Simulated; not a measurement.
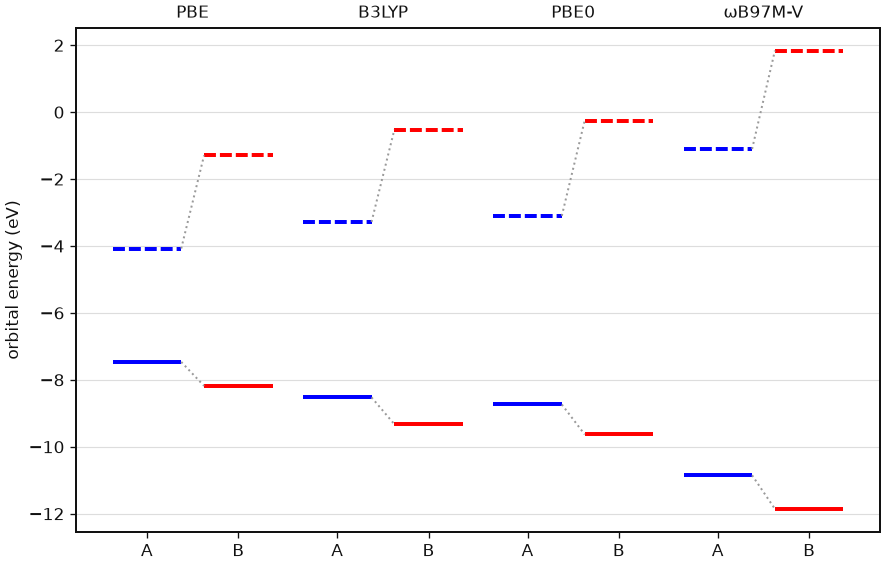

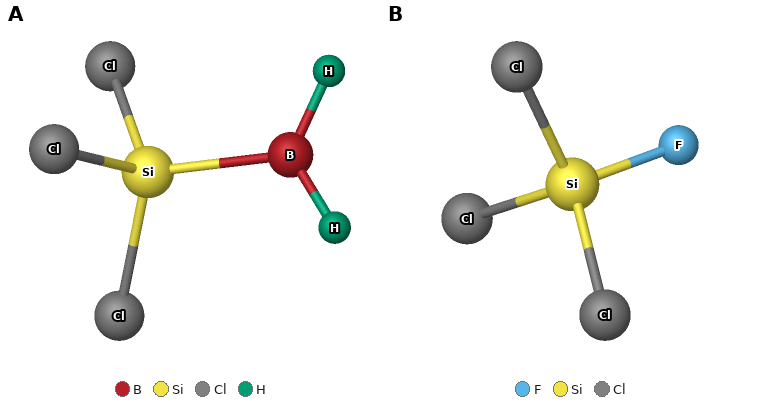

One change: A, BSiH₂Cl₃ (SMILES B[Si](Cl)(Cl)Cl), becomes B, SiCl₃F (SMILES F[Si](Cl)(Cl)Cl). BH₂ on Si is replaced by F. HOMO (solid) and LUMO (dashed) computed in def2-TZVPP at PBE0-D4/def2-TZVP geometries, both minima by their frequencies, gas phase. Empty levels above zero depend strongly on the basis.

**What does the change do to HOMO and LUMO?**

PBE: the HOMO falls by 0.72 eV, the LUMO rises by 2.78 eV, and the separation goes from 3.39 to 6.89 eV. B3LYP: the HOMO falls by 0.80 eV, the LUMO rises by 2.76 eV, and the separation goes from 5.24 to 8.80 eV. PBE0: the HOMO falls by 0.89 eV, the LUMO rises by 2.84 eV, and the separation goes from 5.64 to 9.37 eV. ωB97M-V: the HOMO falls by 1.01 eV, the LUMO rises by 2.94 eV, and the separation goes from 9.75 to 13.70 eV.

**Do the functionals agree on the effect?**

They agree on the direction for both levels; the HOMO shift lies between −1.01 and −0.72 eV and the LUMO shift between 2.76 and 2.94 eV, while the separations themselves differ by up to 6.8 eV between functionals.
